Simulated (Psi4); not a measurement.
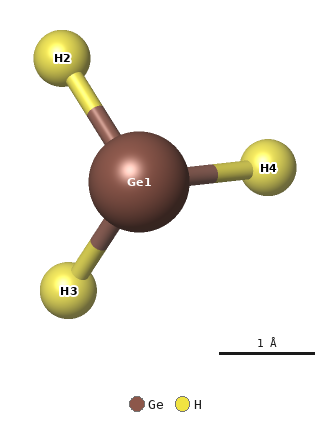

*The structure as given in the input (ball-and-stick view, seen on its broad side; atoms are numbered from 1 in the order of the input). Sticks mark near contacts.*

Bond lengths as drawn: Ge–H 1.75 to 1.76 Å.

# GeH$_{3}$ (charge −1): single-point calculation

GeH$_{3}$, charge −1, SMILES [GeH3-], computed with MP2/pcseg-3, RHF, ZORA, ddCOSMO solvent methanol (Psi4 1.11).

The geometry comes from this level: GFN2-xTB.

Input file (calc.py):
```python
import psi4

psi4.set_memory('1600 MB')
psi4.set_num_threads(1)
psi4.set_output_file('geh3.out', False)

geom = psi4.geometry("""
-1 1
Ge     0.468920    -0.274960    -0.542070
H      0.935040     0.154290     1.089240
H     -0.940860    -1.090590     0.102250
H     -0.463100     1.211260    -0.649430
units angstrom
symmetry c1
""")

options = {'basis': 'pcseg-3', 'reference': 'rhf', 'freeze_core': True, 'mp2_type': 'df', 'diis': False, 'maxiter': 50, 'relativistic': 'zora', 'ddx': True, 'ddx_model': 'cosmo', 'ddx_solvent': 'methanol', 'ddx_radii_set': 'uff'}
psi4.set_options(options)

e_tot = psi4.energy('mp2', molecule=geom)
print(f'mp2 energy: {e_tot:.10f} Eh')
```

Command:
```bash
python calc.py
```

What the program printed:
```
Psi4 1.11 release

Relativistic analytic gradients are not implemented yet, re-routing to finite differences.
    SCF Algorithm Type (re)set to DF.
  PCM or DDX continuum solvation does not make use of molecular symmetry: further calculations in C1 point group.

   => Loading Basis Set <=

    Name: PCSEG-3
    Role: ORBITAL
    Keyword: BASIS

         ---------------------------------------------------------
                                   SCF
                              RHF Reference
                        1 Threads,   1525 MiB Core
         ---------------------------------------------------------

  ==> Geometry <==

    Molecular point group: c1
    Full point group: C1

    Geometry (in Angstrom), charge = -1, multiplicity = 1:

       Center              X                  Y                   Z               Mass
    ------------   -----------------  -----------------  -----------------  -----------------
         GE           0.024567753395    -0.014405761054    -0.028400112308    73.921177761000
         H            0.490687753395     0.414844238946     1.602909887692     1.007825032230
         H           -1.385212246605    -0.830035761054     0.615919887692     1.007825032230
         H           -0.907452246605     1.471814238946    -0.135760112308     1.007825032230

  Running in c1 symmetry.

  Rotational constants: A =      2.76918  B =      2.75466  C =      2.75122 [cm^-1]
  Rotational constants: A =  83018.05773  B =  82582.66179  C =  82479.63492 [MHz]
  Nuclear repulsion =   29.622714488770853

  Charge       = -1
  Multiplicity = 1
  Electrons    = 36
  Nalpha       = 18
  Nbeta        = 18

  ==> Algorithm <==

  SCF Algorithm Type is DF.
  DIIS disabled.
  MOM disabled.
  Fractional occupation disabled.
  Guess Type is SAD.
  Energy threshold   = 1.00e-08
  Density threshold  = 1.00e-08
  Integral threshold = 1.00e-12

  ==> Primary Basis <==

  Basis Set: PCSEG-3
    Blend: PCSEG-3
    Number of shells: 53
    Number of basis functions: 167
    Number of Cartesian functions: 198
    Spherical Harmonics?: true
    Max angular momentum: 4

   => Loading Basis Set <=

    Name: (PCSEG-3 AUX)
    Role: JKFIT
    Keyword: DF_BASIS_SCF

  +----------------------------------------------------------------+
  |                                                                |
  |                        888      888 Y8b    d8Y                 |
  |                        888      888  Y8b  d8Y                  |
  |                        888      888   Y8888Y                   |
  |                    .d88888  .d88888    Y88Y                    |
  |                   d88  888 d88  888    d88b                    |
  |                   888  888 888  888   d8888b                   |
  |                   Y88b 888 Y88b 888  d8Y  Y8b                  |
  |                     Y88888   Y88888 d8Y    Y8b                 |
  |                                                                |
  |                              |
  |                         Version: 0.7.0                         |
  |                                                                |
  +----------------------------------------------------------------+
    enable_fmm              = True
    eta                     = 0.1
    fmm_local_lmax          = 6
    fmm_multipole_lmax      = 9
    incore                  = False
    jacobi_n_diis           = 20
    lmax                    = 9
    logfile                 =
    maxiter                 = 100
    n_lebedev               = 302
    n_proc                  = 1
    shift                   = -1.0
    solvent_kappa           = 0.0
    solvent_epsilon         = 32.613
    solvent_epsilon_optical = 1.758
    tol                     = 1e-08

    DDX numerical integration setup:

    dft_block_scheme     = ATOMIC
    dft_nuclear_scheme   = BECKE
    dft_pruning_scheme   = ROBUST
    dft_radial_points    = 35
    dft_radial_scheme    = BECKE
    dft_spherical_points = 110

    Cavity sphere setup (in Angstrom):

    Charge       X            Y            Z          Radius
    ------   ----------   ----------   ----------   ----------
     32.00     0.024568    -0.014406    -0.028400     2.354000
      1.00     0.490688     0.414844     1.602910     1.587300
      1.00    -1.385212    -0.830036     0.615920     1.587300
      1.00    -0.907452     1.471814    -0.135760     1.587300

    Cavity sphere setup (in Bohr):

    Charge       X            Y            Z          Radius
    ------   ----------   ----------   ----------   ----------
     32.00     0.046426    -0.027223    -0.053668     4.448415
      1.00     0.927265     0.783942     3.029061     2.999562
      1.00    -2.617672    -1.568540     1.163920     2.999562
      1.00    -1.714836     2.781326    -0.256549     2.999562

  ==> Integral Setup <==

  DFHelper Memory: AOs need 0.073 GiB; user supplied 1.118 GiB.
  SCF_SUBTYPE=INCORE selected. In-core MEM_DF algorithm will be used.
  Using in-core AOs.

  ==> MemDFJK: Density-Fitted J/K Matrices <==

    J tasked:                   Yes
    K tasked:                   Yes
    wK tasked:                   No
    Memory [MiB]:              1144
    Algorithm:                 Core
    Schwarz Cutoff:           1E-12
    Mask sparsity (%):       1.3912
    Fitting Condition:        1E-10

   => Auxiliary Basis Set <=

  Basis Set: (PCSEG-3 AUX)
    Blend: DEF2-UNIVERSAL-JKFIT
    Number of shells: 78
    Number of basis functions: 320
    Number of Cartesian functions: 431
    Spherical Harmonics?: true
    Max angular momentum: 5

 OEINTS: Using relativistic (ZORA) kinetic integrals.

        ____  ____  ___  ___
       /_  / / __ \/ _ \/ _ |
        / /_/ /_/ / , _/ __ |
       /___/\____/_/|_/_/ |_|
      ========================

  ==> ZORA Details <==
    Total number of grid points: 987175
    Total number of batches: 6576
    Using 1 thread(s)

  Minimum eigenvalue in the overlap matrix is 7.0029278066E-04.
  Reciprocal condition number of the overlap matrix is 1.0085443785E-04.
    Using symmetric orthogonalization.

  ==> Pre-Iterations <==

  SCF Guess: Superposition of Atomic Densities via on-the-fly atomic UHF (no occupation information).

   -------------------------
    Irrep   Nso     Nmo
   -------------------------
     A        167     167
   -------------------------
    Total     167     167
   -------------------------

  ==> Iterations <==

                           Total Energy        Delta E     RMS |[F,P]|

   @DF-RHF iter SAD: -2103.78640030835959   -2.10379e+03   0.00000e+00
   @DF-RHF iter   1: -2106.70210088709155   -2.91570e+00   1.64337e-02 ADIIS
   @DF-RHF iter   2: -2107.02157800153782   -3.19477e-01   1.82322e-02 ADIIS
   @DF-RHF iter   3: -2108.44872262327453   -1.42714e+00   2.27918e-03 ADIIS
   @DF-RHF iter   4: -2108.46500079104453   -1.62782e-02   1.43819e-03 ADIIS
   @DF-RHF iter   5: -2108.47130569890260   -6.30491e-03   9.03891e-04 ADIIS
   @DF-RHF iter   6: -2108.47407695586571   -2.77126e-03   4.16522e-04 ADIIS
   @DF-RHF iter   7: -2108.47478316421120   -7.06208e-04   1.25762e-04 ADIIS
   @DF-RHF iter   8: -2108.47486764386849   -8.44797e-05   4.52891e-05
   @DF-RHF iter   9: -2108.47492048225558   -5.28384e-05   3.11370e-05
   @DF-RHF iter  10: -2108.47494014064932   -1.96584e-05   2.01453e-05
   @DF-RHF iter  11: -2108.47494795762759   -7.81698e-06   1.39155e-05
   @DF-RHF iter  12: -2108.47495120065287   -3.24303e-06   9.18321e-06
   @DF-RHF iter  13: -2108.47495258081335   -1.38016e-06   6.35764e-06
   @DF-RHF iter  14: -2108.47495317730272   -5.96489e-07   4.22289e-06
   @DF-RHF iter  15: -2108.47495343739320   -2.60090e-07   2.92377e-06
   @DF-RHF iter  16: -2108.47495355144929   -1.14056e-07   1.94796e-06
   @DF-RHF iter  17: -2108.47495360157382   -5.01245e-08   1.34793e-06
   @DF-RHF iter  18: -2108.47495362368181   -2.21080e-08   8.99781e-07
   @DF-RHF iter  19: -2108.47495363344933   -9.76752e-09   6.22202e-07
   @DF-RHF iter  20: -2108.47495363776306   -4.31373e-09   4.15949e-07
   @DF-RHF iter  21: -2108.47495363968210   -1.91903e-09   2.87446e-07
   @DF-RHF iter  22: -2108.47495364051201   -8.29914e-10   1.92401e-07
   @DF-RHF iter  23: -2108.47495364089218   -3.80169e-10   1.32881e-07
   @DF-RHF iter  24: -2108.47495364104680   -1.54614e-10   8.90426e-08
   @DF-RHF iter  25: -2108.47495364111410   -6.73026e-11   6.14619e-08
   @DF-RHF iter  26: -2108.47495364116094   -4.68390e-11   4.12277e-08
   @DF-RHF iter  27: -2108.47495364118868   -2.77396e-11   2.84421e-08
   @DF-RHF iter  28: -2108.47495364118413    4.54747e-12   1.90968e-08
   @DF-RHF iter  29: -2108.47495364120323   -1.90994e-11   1.31677e-08
   @DF-RHF iter  30: -2108.47495364119413    9.09495e-12   8.84901e-09
  Energy and wave function converged.

  ==> Post-Iterations <==

    Orbital Energies [Eh]
    ---------------------

    Doubly Occupied:

       1A   -416.087322     2A    -53.419688     3A    -46.658603
       4A    -46.658579     5A    -46.657961     6A     -7.321466
       7A     -5.147224     8A     -5.147168     9A     -5.144649
      10A     -1.533262    11A     -1.533178    12A     -1.529972
      13A     -1.529957    14A     -1.527740    15A     -0.635911
      16A     -0.378550    17A     -0.377241    18A     -0.291850

    Virtual:

      19A      0.048704    20A      0.076030    21A      0.079606
      22A      0.107538    23A      0.122349    24A      0.127782
      25A      0.242734    26A      0.251312    27A      0.254295
      28A      0.264322    29A      0.266045    30A      0.298344
      31A      0.363294    32A      0.399581    33A      0.400769
      34A      0.533568    35A      0.534305    36A      0.546001
      37A      0.585054    38A      0.590608    39A      0.602441
      40A      0.713414    41A      0.715634    42A      0.738673
      43A      0.839881    44A      0.868579    45A      0.870182
      46A      0.872820    47A      0.890615    48A      0.892390
      49A      0.901373    50A      0.901431    51A      0.944605
      52A      1.125546    53A      1.126339    54A      1.161796
      55A      1.275453    56A      1.327777    57A      1.328045
      58A      1.365269    59A      1.485190    60A      1.486940
      61A      1.656152    62A      1.697162    63A      1.719947
      64A      1.723709    65A      1.833483    66A      1.834597
      67A      1.926842    68A      1.976926    69A      1.981487
      70A      2.023170    71A      2.058567    72A      2.061778
      73A      2.141930    74A      2.264179    75A      2.345516
      76A      2.346757    77A      2.407653    78A      2.427944
      79A      2.433571    80A      2.531097    81A      2.534760
      82A      2.583410    83A      2.585310    84A      2.626622
      85A      2.649299    86A      2.650139    87A      2.678937
      88A      2.707698    89A      2.712082    90A      2.771475
      91A      2.774445    92A      2.945942    93A      2.947573
      94A      3.200387    95A      3.204604    96A      3.209245
      97A      3.281537    98A      3.288552    99A      3.293985
     100A      3.306603   101A      3.338636   102A      3.340000
     103A      4.139992   104A      4.256575   105A      4.307410
     106A      4.309130   107A      4.311143   108A      4.344395
     109A      4.350572   110A      4.714824   111A      4.719977
     112A      4.786639   113A      5.311725   114A      5.350790
     115A      5.352921   116A      5.472966   117A      5.474524
     118A      5.511920   119A      6.059220   120A      6.112003
     121A      6.113515   122A      7.932308   123A      7.933374
     124A      7.994236   125A      7.997729   126A      8.001386
     127A      8.003065   128A      8.194539   129A      8.214998
     130A      8.223023   131A      8.290605   132A      8.298638
     133A      8.330555   134A      8.478902   135A      8.482056
     136A      8.483477   137A      8.751993   138A      9.643211
     139A      9.647357   140A      9.648287   141A      9.651694
     142A      9.653881   143A      9.656318   144A      9.657712
     145A      9.678892   146A      9.682216   147A      9.708820
     148A      9.709885   149A      9.755758   150A      9.883029
     151A      9.911422   152A      9.913762   153A     10.033519
     154A     10.035152   155A     10.061023   156A     10.165699
     157A     10.168394   158A     10.475359   159A     19.699099
     160A     19.727377   161A     19.727552   162A     19.800902
     163A     19.802510   164A     19.826339   165A     20.134426
     166A     20.138172   167A     20.138694

    Final Occupation by Irrep:
              A
    DOCC [    18 ]
    NA   [    18 ]
    NB   [    18 ]

  @DF-RHF Final Energy: -2108.47495364119413

   => Energetics <=

    Nuclear Repulsion Energy =             29.6227144887708533
    One-Electron Energy =               -2999.7787829722087736
    Two-Electron Energy =                 861.7784904456441382
    DD Solvation Energy =                 -0.0973756034003184
    Total Energy =                      -2108.4749536411941335

Computation Completed

Properties will be evaluated at   0.000000,   0.000000,   0.000000 [a0]

Properties computed using the SCF density matrix

 Multipole Moments:

 ------------------------------------------------------------------------------------
     Multipole            Electronic (a.u.)      Nuclear  (a.u.)        Total (a.u.)
 ------------------------------------------------------------------------------------

 L = 1.  Multiply by 2.5417464519 to convert [e a0] to [Debye]
 Dipole X            :          2.5873879           -1.9196001            0.6677878
 Dipole Y            :         -1.5471287            1.1255934           -0.4215353
 Dipole Z            :         -2.9963565            2.2190413           -0.7773152
 Magnitude           :                                                    1.1080846

 ------------------------------------------------------------------------------------

	total time  =         51 seconds =       0.85 minutes

  //>>>>>>>>>>>>>>>>>>>>>>>>>>>>>>>>>>>//
  //               DFMP2               //
  //<<<<<<<<<<<<<<<<<<<<<<<<<<<<<<<<<<<//

   => Loading Basis Set <=

    Name: (PCSEG-3 AUX)
    Role: RIFIT
    Keyword: DF_BASIS_MP2

	 --------------------------------------------------------
	                          DF-MP2
	      2nd-Order Density-Fitted Moller-Plesset Theory
	              RMP2 Wavefunction,   1 Threads

	 --------------------------------------------------------

   => Auxiliary Basis Set <=

  Basis Set: (PCSEG-3 AUX)
    Blend: DEF2-QZVPP-RI
    Number of shells: 106
    Number of basis functions: 466
    Number of Cartesian functions: 656
    Spherical Harmonics?: true
    Max angular momentum: 6

	 --------------------------------------------------------
	                 NBF =   167, NAUX =   466
	 --------------------------------------------------------
	   CLASS    FOCC     OCC    AOCC    AVIR     VIR    FVIR
	   PAIRS       9      18       9     149     149       0
	 --------------------------------------------------------

	-----------------------------------------------------------
	 ==================> DF-MP2 Energies <====================
	-----------------------------------------------------------
	 Reference Energy          =   -2108.4749536411941335 [Eh]
	 Singles Energy            =      -0.0000000000000000 [Eh]
	 Same-Spin Energy          =      -0.0975124463180952 [Eh]
	 Opposite-Spin Energy      =      -0.2551529213677218 [Eh]
	 Correlation Energy        =      -0.3526653676858170 [Eh]
	 Total Energy              =   -2108.8276190088799922 [Eh]
	-----------------------------------------------------------
	 ================> DF-SCS-MP2 Energies <==================
	-----------------------------------------------------------
	 SCS Same-Spin Scale       =       0.3333333333333333 [-]
	 SCS Opposite-Spin Scale   =       1.2000000000000000 [-]
	 SCS Same-Spin Energy      =      -0.0325041487726984 [Eh]
	 SCS Opposite-Spin Energy  =      -0.3061835056412661 [Eh]
	 SCS Correlation Energy    =      -0.3386876544139645 [Eh]
	 SCS Total Energy          =   -2108.8136412956082495 [Eh]
	-----------------------------------------------------------

	total time  =          1 seconds =       0.02 minutes
```

Standard output:
```
mp2 energy: -2108.8276190089 Eh
```

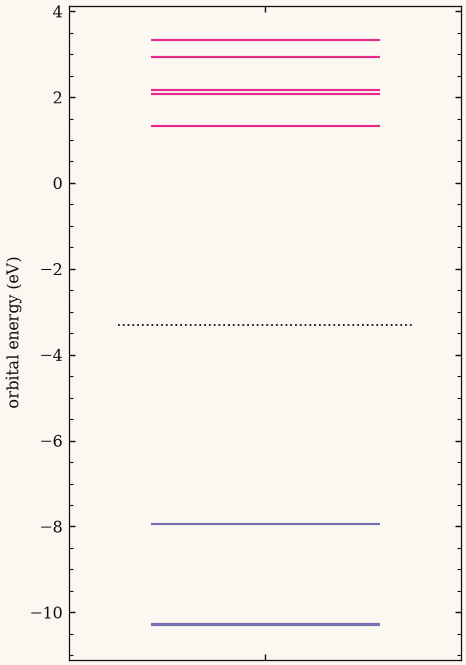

*Orbital energies near the frontier (SCF reference); the dotted line parts filled from empty levels, and levels within 0.02 eV of each other stand side by side.*

Highest filled −7.94 eV, lowest empty 1.33 eV, 9.27 eV apart.

Results in brief:

| quantity | value |
| --- | --- |
| outcome | converged |
| total energy | −2108.827619 hartree |
| SCF energy | −2108.474954 hartree |
| MP2 energy | −2108.827619 hartree |
| correlation energy | −0.352665 hartree |
| solvation energy | −0.097376 hartree |
| basis functions | 167 |
| HOMO of the SCF reference | −7.94 eV |
| LUMO of the SCF reference | 1.33 eV |
| hardware | 1 thread of AMD EPYC (Zen 5), 16 GiB of memory available, shared host |
| wall time | 53 s |
| peak memory | 0.42 GiB |

Settings chosen away from the usual ones: diis set to false.
